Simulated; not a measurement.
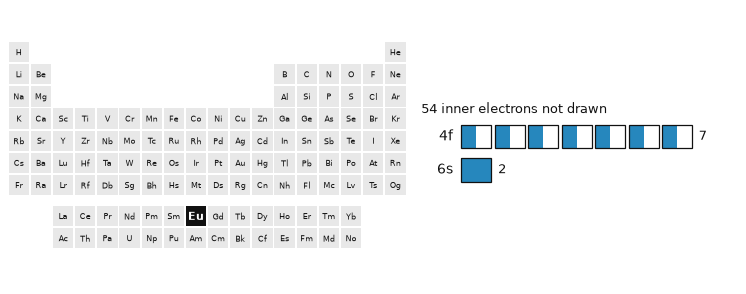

Left, the place of europium in the periodic table; right, the outer shells as the input fills them: a box for each of the 2l + 1 orbitals, shaded by the share of the shell that is filled, with the electron count at the right.

**Atomic calculation, with input and output: Eu**

System: atomic europium (Eu) in the configuration [Xe] 4f7 6s2 (high spin).
Method: non-relativistic Kohn-Sham, PBE, spin-polarised, spherical densities, point nucleus (the in-house radial solver).

The input:
```
Z 63
configuration [Xe] 4f7 6s2
relativity non-relativistic
functional pbe,pbe
spin polarised
nucleus point
```

Energies in input and log are in hartree, lengths in bohr.

Hardware: 1 CPU thread, shared host.

Log:
```
1s      1   1.0000       -1673.75539417
2s      1   1.0000        -265.34599409
2p      1   3.0000        -252.21318803
3s      1   1.0000         -58.12467467
3p      1   3.0000         -52.30304501
3d      1   5.0000         -41.45458244
4s      1   1.0000         -11.36536157
4p      1   3.0000          -9.10952548
4d      1   5.0000          -5.10154891
4f      1   7.0000          -0.28567898
5s      1   1.0000          -1.47737748
5p      1   3.0000          -0.87883666
6s      1   1.0000          -0.12821253
1s      2   1.0000       -1673.75534762
2s      2   1.0000        -265.34341735
2p      2   3.0000        -252.21178028
3s      2   1.0000         -58.01773433
3p      2   3.0000         -52.20555109
3d      2   5.0000         -41.38426523
4s      2   1.0000         -11.15189803
4p      2   3.0000          -8.89631866
4d      2   5.0000          -4.88925075
4f      2   0.0000          -0.09984891
5s      2   1.0000          -1.37878817
5p      2   3.0000          -0.80253043
6s      2   1.0000          -0.12124617
Etot -10426.464927292303
Ekin 10423.305024796695
Encl -24742.894084790772
Eh 4126.398119869467
Exc -233.27398716769324
err 5.365396676919916e-09
it 14
```

Orbitals:

| orbital | occupation | energy (eV) | ⟨r⟩ (bohr) | outer maximum (bohr) |
| --- | --- | --- | --- | --- |
| 1s up | 1 | −45545.2 | 0.02408 | 0.0160 |
| 1s down | 1 | −45545.2 | 0.02408 | 0.0160 |
| 2s up | 1 | −7220.4 | 0.1026 | 0.0875 |
| 2s down | 1 | −7220.4 | 0.1026 | 0.0875 |
| 2p up | 3 | −6863.1 | 0.08706 | 0.0682 |
| 2p down | 3 | −6863.0 | 0.08706 | 0.0682 |
| 3s up | 1 | −1581.7 | 0.2656 | 0.244 |
| 3s down | 1 | −1578.7 | 0.2653 | 0.244 |
| 3p up | 3 | −1423.2 | 0.2554 | 0.231 |
| 3p down | 3 | −1420.6 | 0.2551 | 0.231 |
| 3d up | 5 | −1128.0 | 0.2270 | 0.185 |
| 3d down | 5 | −1126.1 | 0.2267 | 0.185 |
| 4s up | 1 | −309.267 | 0.6006 | 0.559 |
| 4s down | 1 | −303.459 | 0.6006 | 0.559 |
| 4p up | 3 | −247.883 | 0.6156 | 0.565 |
| 4p down | 3 | −242.081 | 0.6158 | 0.565 |
| 4d up | 5 | −138.820 | 0.6546 | 0.574 |
| 4d down | 5 | −133.043 | 0.6557 | 0.574 |
| 5s up | 1 | −40.201 | 1.465 | 1.31 |
| 5s down | 1 | −37.519 | 1.495 | 1.33 |
| 5p up | 3 | −23.914 | 1.657 | 1.43 |
| 5p down | 3 | −21.838 | 1.704 | 1.46 |
| 4f up | 7 | −7.774 | 0.8951 | 0.580 |
| 6s up | 1 | −3.489 | 4.474 | 3.84 |
| 6s down | 1 | −3.299 | 4.611 | 3.97 |
| 4f down | 0 | −2.717 | 0.9801 | 0.584 |

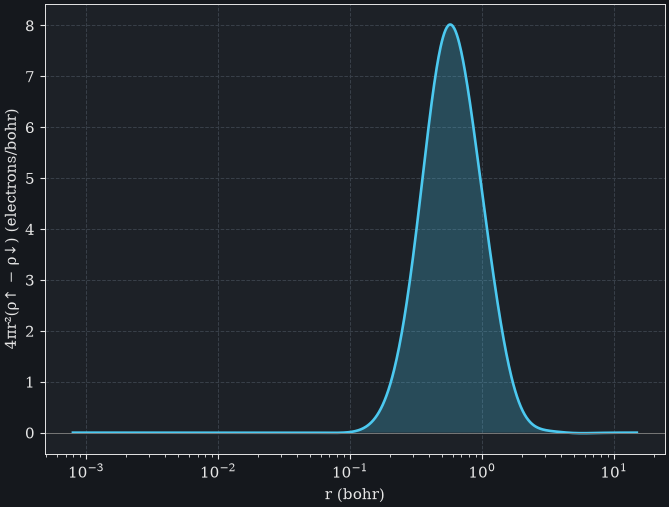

The radial spin density. The curve integrates to 7 unpaired electrons, held by 4f (+7). Its largest value, 8.02 electrons/bohr, lies near r = 0.57 bohr. Regions of the opposite sign hold 0.034 electrons in all, from the polarisation of filled shells. At the nucleus the spin density is 0.762 bohr⁻³.

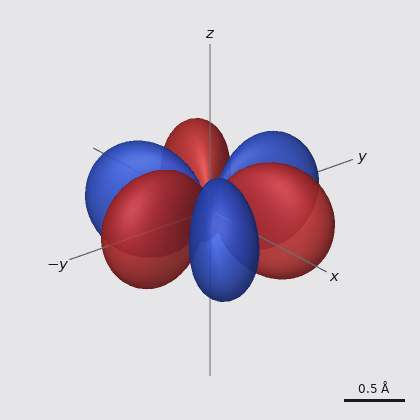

The 4f(y(3x²−y²)) orbital of down spin. The surface of constant |ψ| that holds about 90 % of the electron is drawn, red where ψ is positive and blue where it is negative. The radial function comes from the spherical calculation and is multiplied by a real spherical harmonic; the overall sign is chosen so that the largest lobe of P(r) is positive. It has three nodal planes that hold the z axis and no radial node. The maximum of P² lies at 0.584 bohr, ⟨r⟩ = 0.980 bohr, 90 % of the charge lies within 1.74 bohr, and the eigenvalue is −2.72 eV (the orbital is empty).

Summary:

| quantity | value |
| --- | --- |
| outcome | converged |
| total energy | −10426.4649 hartree |
| kinetic energy | 10423.3050 hartree |
| electron–nucleus energy | −24742.8941 hartree |
| Hartree energy | 4126.3981 hartree |
| exchange–correlation energy | −233.273987 hartree |
| radius at density 0.001 e/bohr³ | 5.38 bohr |
| SCF iterations | 14 |

Remarks:

Relativity is left out, which matters for an atom this heavy.

The run behind this took 0.38 s of wall time on one thread (processor not recorded).
